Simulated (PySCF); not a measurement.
**Run report: AlH$_{3}$O, excited-state calculation**

AlH$_{3}$O (AlH2(OH)), SMILES [H][Al]([H])[OH], computed with CIS/pcseg-1, RHF (PySCF 2.14.0).

The geometry comes from this level: GFN2-xTB.

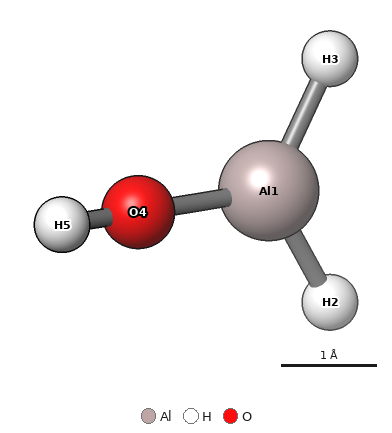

*The structure as given in the input (ball-and-stick view, seen at a tilt; atoms are numbered from 1 in the order of the input). Sticks mark near contacts.*

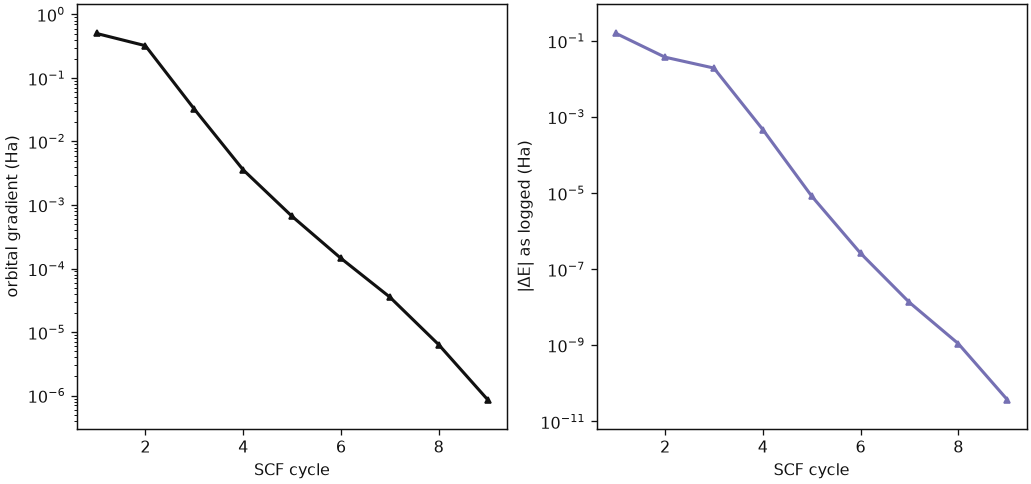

*Convergence of the self-consistent field: orbital gradient and size of the energy change against the SCF cycle.*

The residual falls at every step.

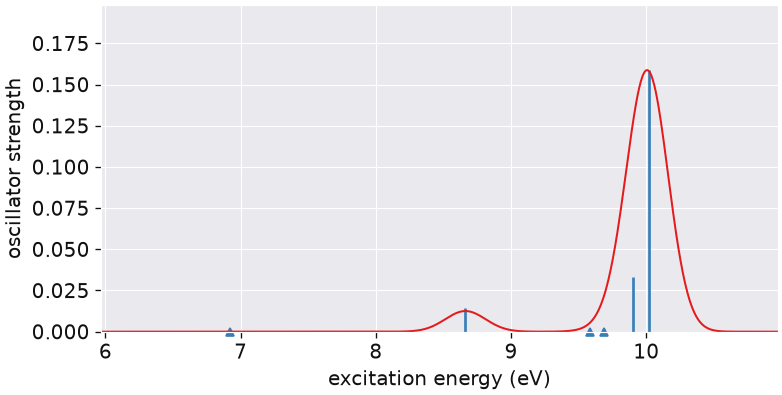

*Computed excitations as sticks (degenerate states added up, dark ones marked on the axis), with a Gaussian envelope of 0.35 eV full width at half maximum, scaled to the tallest.*

Of the 6 states the lowest lies at 6.92 eV (f = 0.000); the strongest line is at 10.02 eV, or 124 nm (f = 0.159).

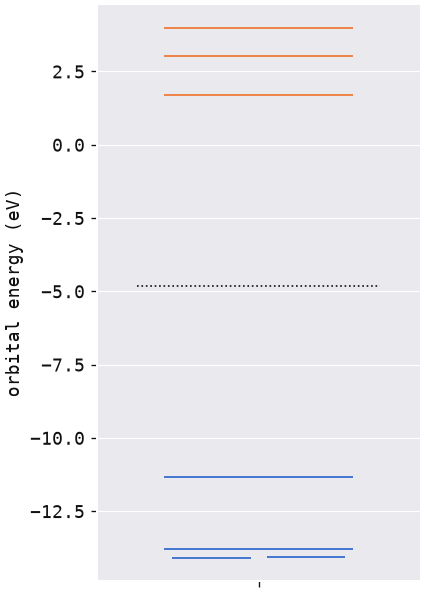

*Orbital energies near the frontier (SCF reference); the dotted line parts filled from empty levels, and levels within 0.02 eV of each other stand side by side.*

Highest filled −11.32 eV, lowest empty 1.68 eV, 13.00 eV apart.

These pictures come from the run below.

Input (job.py):
```python
# AlH2(OH)
from pyscf import gto, tdscf

system = gto.Mole()
system.atom = '''
Al       0.271770       0.451120      -0.109270
H        1.798980       0.417230      -0.221380
H       -0.481020       1.769010      -0.311810
O       -0.555450      -0.920030       0.226660
H       -1.034280      -1.717330       0.415800
'''
system.verbose = 4
system.basis = 'pcseg-1'
system.max_memory = 1860
system.spin = 0
system.charge = 0
system.build()

mf = system.RHF()
mf = mf.density_fit(auxbasis='cc-pvdz-jkfit')
mf.kernel()

e_final = mf.e_tot
print('Final energy', e_final)

td = tdscf.TDA(mf)
td.nstates = 6
td.kernel()
td.analyze()
roots = td.e * 27.211386
osc = td.oscillator_strength()
print('state   eV      nm      f')
for i, (w, f) in enumerate(zip(roots, osc), 1):
    print('%3d %9.4f %8.1f %9.5f' % (i, w, 1239.842 / w, f))
```

Run as:
```bash
OMP_NUM_THREADS=1 python job.py
```

Output:
```
PySCF version 2.14.0

[INPUT] num. atoms = 5
[INPUT] num. electrons = 24
[INPUT] charge = 0
[INPUT] spin (= nelec alpha-beta = 2S) = 0
[INPUT] symmetry False subgroup None
[INPUT] Mole.unit = angstrom
[INPUT] Symbol           X                Y                Z      unit          X                Y                Z       unit  Magmom
[INPUT]  1 Al     0.271770000000   0.451120000000  -0.109270000000 AA    0.513570868873   0.852493249314  -0.206490373631 Bohr   0.0
[INPUT]  2 H      1.798980000000   0.417230000000  -0.221380000000 AA    3.399579503570   0.788450430952  -0.418347569456 Bohr   0.0
[INPUT]  3 H     -0.481020000000   1.769010000000  -0.311810000000 AA   -0.908996060438   3.342944411617  -0.589235502901 Bohr   0.0
[INPUT]  4 O     -0.555450000000  -0.920030000000   0.226660000000 AA   -1.049648375890  -1.738604726384   0.428325323394 Bohr   0.0
[INPUT]  5 H     -1.034280000000  -1.717330000000   0.415800000000 AA   -1.954505936115  -3.245283365499   0.785748122594 Bohr   0.0

nuclear repulsion = 53.3196485801787
number of shells = 12
number of NR pGTOs = 90
number of NR cGTOs = 47
basis = pcseg-1
ecp = {}

******** <class 'pyscf.df.df_jk.DFRHF'> ********
method = DFRHF
initial guess = minao
damping factor = 0
level_shift factor = 0
DIIS = <class 'pyscf.scf.diis.CDIIS'>
diis_start_cycle = 1
diis_space = 8
diis_damp = 0
SCF conv_tol = 1e-09
SCF conv_tol_grad = None
SCF max_cycles = 50
direct_scf = False
Set gradient conv threshold to 3.16228e-05
Initial guess from minao.
******** <class 'pyscf.df.df.DF'> ********
auxbasis = cc-pvdz-jkfit
init E= -318.306531814824
  HOMO = -0.330198404129395  LUMO = 0.0136217284503601  gap/eV = 9.35582
cycle= 1 E= -318.461956759305  delta_E= -0.155  |g|= 0.502  |ddm|= 1.93
  HOMO = -0.384881231264684  LUMO = 0.0619302458336035  gap/eV = 12.15836
cycle= 2 E= -318.498822819111  delta_E= -0.0369  |g|= 0.322  |ddm|= 0.538
  HOMO = -0.419417654386463  LUMO = 0.0588793155694072  gap/eV = 13.01512
cycle= 3 E= -318.517904216789  delta_E= -0.0191  |g|= 0.0324  |ddm|= 0.207
  HOMO = -0.416049330995979  LUMO = 0.0615711692676002  gap/eV = 12.99672
cycle= 4 E= -318.518368376747  delta_E= -0.000464  |g|= 0.00358  |ddm|= 0.0631
  HOMO = -0.415945482969065  LUMO = 0.0617363022121835  gap/eV = 12.99838
cycle= 5 E= -318.518376650728  delta_E= -8.27e-06  |g|= 0.000664  |ddm|= 0.0097
  HOMO = -0.416068187612483  LUMO = 0.0616618042102068  gap/eV = 12.99970
cycle= 6 E= -318.51837691195  delta_E= -2.61e-07  |g|= 0.000145  |ddm|= 0.00153
  HOMO = -0.416058174393092  LUMO = 0.0616773134270439  gap/eV = 12.99984
cycle= 7 E= -318.518376925251  delta_E= -1.33e-08  |g|= 3.56e-05  |ddm|= 0.000243
  HOMO = -0.41606013735351  LUMO = 0.061678532356555  gap/eV = 12.99993
cycle= 8 E= -318.518376926347  delta_E= -1.1e-09  |g|= 6.35e-06  |ddm|= 7.8e-05
  HOMO = -0.416060234813629  LUMO = 0.0616788668266595  gap/eV = 12.99994
cycle= 9 E= -318.518376926384  delta_E= -3.74e-11  |g|= 8.68e-07  |ddm|= 1.71e-05
  HOMO = -0.416060302111162  LUMO = 0.0616788462893112  gap/eV = 12.99994
Extra cycle  E= -318.518376926383  delta_E= 5.68e-13  |g|= 3.44e-07  |ddm|= 1.27e-06
converged SCF energy = -318.518376926383
Final energy -318.51837692638344

******** <class 'pyscf.tdscf.rhf.TDA'> for <class 'pyscf.df.df_jk.DFRHF'> ********
nstates = 6 singlet
deg_eia_thresh = 1.000e-03
wfnsym = None
conv_tol = 1e-05
eigh lindep = 1e-12
eigh level_shift = 0
eigh max_cycle = 100

Excitation energies (eV)
[ 6.91816173  8.66258355  9.58316211  9.68763737  9.90428825 10.02342013]

** Singlet excitation energies and oscillator strengths **
      12 -> 13       -0.68438
      12 -> 19       -0.17408
      10 -> 14        0.17694
      10 -> 15       -0.13404
      10 -> 17       -0.10729
      12 -> 14       -0.64314
      12 -> 21       -0.10587
      10 -> 13        0.68245
      10 -> 19        0.16513
       9 -> 13        0.28862
      11 -> 14        0.51533
      11 -> 15       -0.28900
      11 -> 17       -0.22502
      11 -> 13        0.65430
      11 -> 19        0.12861
      12 -> 16        0.18482
      10 -> 14       -0.37816
      10 -> 15        0.15857
      10 -> 17        0.21124
      12 -> 14       -0.22847
      12 -> 15       -0.44734
      12 -> 17       -0.15698

** Transition electric dipole moments (AU) **
state          X           Y           Z        Dip. S.      Osc.
  1         0.0004     -0.0003     -0.0003      0.0000      0.0000
  2        -0.2254      0.1327     -0.0088      0.0685      0.0145
  3        -0.0010      0.0002     -0.0014      0.0000      0.0000
  4        -0.0028     -0.0096     -0.0739      0.0056      0.0013
  5         0.1873      0.3149     -0.0589      0.1377      0.0334
  6         0.6915     -0.4092      0.0273      0.6464      0.1587

** Transition velocity dipole moments (imaginary part, AU) **
state          X           Y           Z        Dip. S.      Osc.
  1         0.0001     -0.0001     -0.0000      0.0000      0.0000
  2        -0.1337      0.0790     -0.0053      0.0242      0.0506
  3        -0.0003      0.0001     -0.0000      0.0000      0.0000
  4        -0.0080     -0.0211     -0.1147      0.0137      0.0256
  5         0.0352      0.0597     -0.0088      0.0049      0.0089
  6         0.2219     -0.1314      0.0088      0.0666      0.1205

** Transition magnetic dipole moments (imaginary part, AU) **
state          X           Y           Z
  1        -0.6034     -1.0018      0.2455
  2         0.1072      0.2731      1.3787
  3         0.1422      0.2250     -0.0570
  4        -0.9015      0.5357     -0.0360
  5        -0.0045      0.0023     -0.0017
  6         0.0356      0.0907      0.4556
state   eV      nm      f
  1    6.9182    179.2   0.00000
  2    8.6626    143.1   0.01453
  3    9.5832    129.4   0.00000
  4    9.6876    128.0   0.00132
  5    9.9043    125.2   0.03342
  6   10.0234    123.7   0.15874
```

Results in brief:

| quantity | value |
| --- | --- |
| outcome | converged |
| total energy | −318.518377 hartree |
| basis functions | 47 |
| HOMO of the SCF reference | −11.32 eV |
| LUMO of the SCF reference | 1.68 eV |
| lowest excitation | 6.92 eV |
| hardware | 1 thread of AMD EPYC 7571, 16 GiB of memory available, shared host |
| wall time | 4.2 s |
| peak memory | 0.13 GiB |
